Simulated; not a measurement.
# AlAsH3 (quartet): inputs that go wrong

2 inputs are run for AlAsH3 (quartet) as typed; the log has to tell whether the result can be used and what must change.

Computed with an electronic-structure code, Gaussian basis. Level: the settings change from run to run.

24 further runs of the same task are left out: 3 for a known fault of the program, 9 that didn't finish, 12 set aside as unsound or not needed.

### Step 1. The system

The geometry is a PBE0/def2-TZVP stationary point (not a proven minimum) of the parent state, kept for this charge and spin. No spin-orbit coupling is included. The filled d shell of As may be among the frozen orbitals whatever the setting's name suggests; the logs give the count.

5 atoms, charge 0, spin multiplicity 4.

Atoms are counted from 1 here; the program's logs count them from 0.

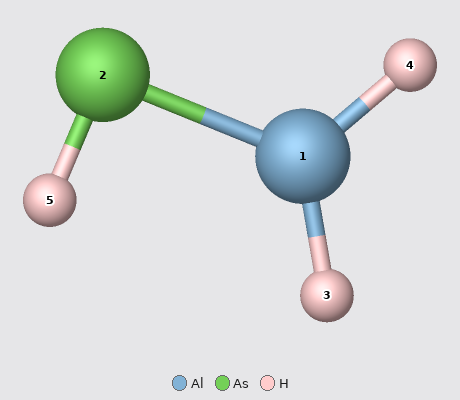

The structure; aluminium light blue, arsenic green, hydrogen pink; atoms are numbered from 1 in the order of the file.

### Step 2. Attempt 1

in.yaml reads:

```yaml
crystal:
  periodic: [false, false, false]
  atoms:
    - {symbol: Al, position_ang: [0.000000, 0.020463, 1.750773]}
    - {symbol: As, position_ang: [0.000000, -0.027757, -0.688843]}
    - {symbol: H, position_ang: [0.000000, 1.383794, 2.563130]}
    - {symbol: H, position_ang: [0.000000, -1.367803, 2.519896]}
    - {symbol: H, position_ang: [0.000000, 1.499472, -0.746751]}
basis:
  gaussian: {orbitals: cc-pVDZ}
magnetization: {spin_polarized: true, initial_magnetization: 3}
correlation: {method: bccd_t, electrons: outside_noble_gas}
nroots: 3
```

Run with:

```sh
$ dft run in.yaml --threads 1 --pin off --events-out ev --progress --plain --max-ram 2393MiB
```

The program printed:

```text
Error: YAML parse error: error: line 13 column 1: unknown field `nroots`, expected one of crystal, accuracy, basis, kpoints, hamiltonian, magnetization, projection, total_charge, correlation, batch, efield, external_charges, scf, relax, neb, saddle, md, ramp, phonons, dielectric, real_time, elastic, magnetic_configurations, gw, evaluate, workflow, output, checkpoint, execution
  --> <input>:13:1
   |
11 | magnetization: {spin_polarized: true, initial_magnetization: 3}
12 | correlation: {method: bccd_t, electrons: outside_noble_gas}
13 | nroots: 3
   | ^ unknown field `nroots`, expected one of crystal, accuracy, basis, kpoints, hamiltonian, magnetization, projection, total_charge, correlation, batch, efield, external_charges, scf, relax, neb, saddle, md, ramp, phonons, dielectric, real_time, elastic, magnetic_configurations, gw, evaluate, workflow, output, checkpoint, execution
```

Wall time 0.03 s (1 thread of Intel Xeon at 2.50GHz, shared host).

Diagnosis: The run was refused. The input holds a key that the program doesn't read here. To mend it, remove it or spell it as the reference does.

### Step 3. Attempt 2

in.yaml reads:

```yaml
crystal:
  periodic: [false, false, false]
  atoms:
    - {symbol: Al, position_ang: [0.000000, 0.020463, 1.750773]}
    - {symbol: As, position_ang: [0.000000, -0.027757, -0.688843]}
    - {symbol: H, position_ang: [0.000000, 1.383794, 2.563130]}
    - {symbol: H, position_ang: [0.000000, -1.367803, 2.519896]}
    - {symbol: H, position_ang: [0.000000, 1.499472, -0.746751]}
basis:
  gaussian: {orbitals: cc-pVDZ}
magnetization: {spin_polarized: false, initial_magnetization: 3}
correlation: {method: fic_mrcisd_q, electrons: outside_noble_gas, active_space: {window: {electrons: 5, orbitals: 5}, places: [1, 2]}}
scf: {omitted_lower_state_checks: [cluster_reference]}
```

Launched as before.

The program printed:

```text
Error: invalid value for `correlation.active_space`: name one of window, places and ras
```

Wall time 0.03 s (1 thread of Intel Xeon at 2.50GHz, shared host).

What is wrong: The run was refused. The active space is defined twice. Cure: keep one definition.

### Step 4. How the runs ended

```
attempt                   level    ended                                                     cause    time
      1  BCCD(T) on UHF/cc-pVDZ  refused  the input holds a key that the program doesn't read here  0.03 s
      2   MRCISD+Q(5,5)/cc-pVDZ  refused                         the active space is defined twice  0.03 s
```

2 refused.
